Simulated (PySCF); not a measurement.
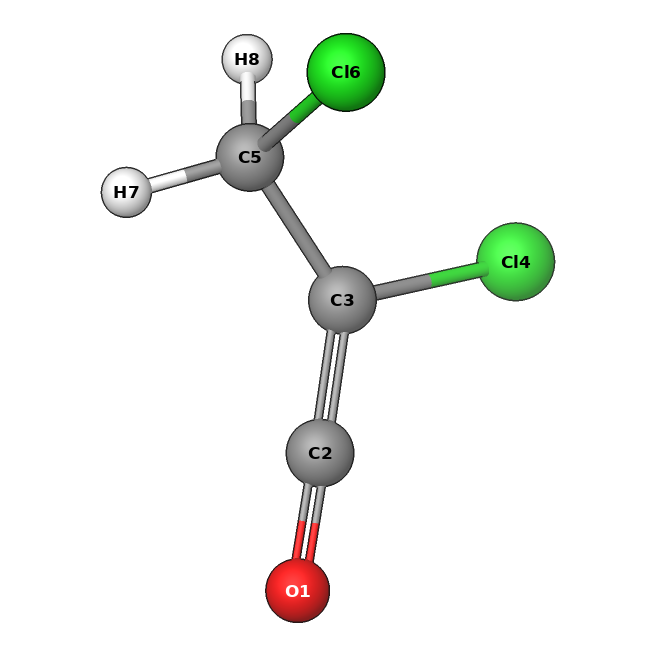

The computed structure is the end point of a GFN2-xTB optimisation. No frequency run is at hand to confirm it as a minimum. Properties computed with B3LYP/pcJ-1 indirect spin-spin coupling, non-relativistic, gas phase (PySCF 2.14.0). Isotopes: 13C, 1H, 17O.

Give the spin–spin coupling constants of these pairs, with the number of bonds between them: O1/C2, C2/C3, C5/H7, C5/H8, C2/C5, C3/H8, H7/H8, C2/H7.

```tsv
pair	bonds apart	J (Hz)
O1, C2	1	22.0
C2, C3	1	148.5
C5, H7	1	159.6
C5, H8	1	174.5
C2, C5	2	7.9
C3, H8	2	−10.3
H7, H8	2	−13.2
C2, H7	3	2.1
```

Run time: the B3LYP/pcJ-1 indirect spin-spin coupling run behind this (8 atoms in its input) took 32 s (wall time) on one thread (processor not recorded).
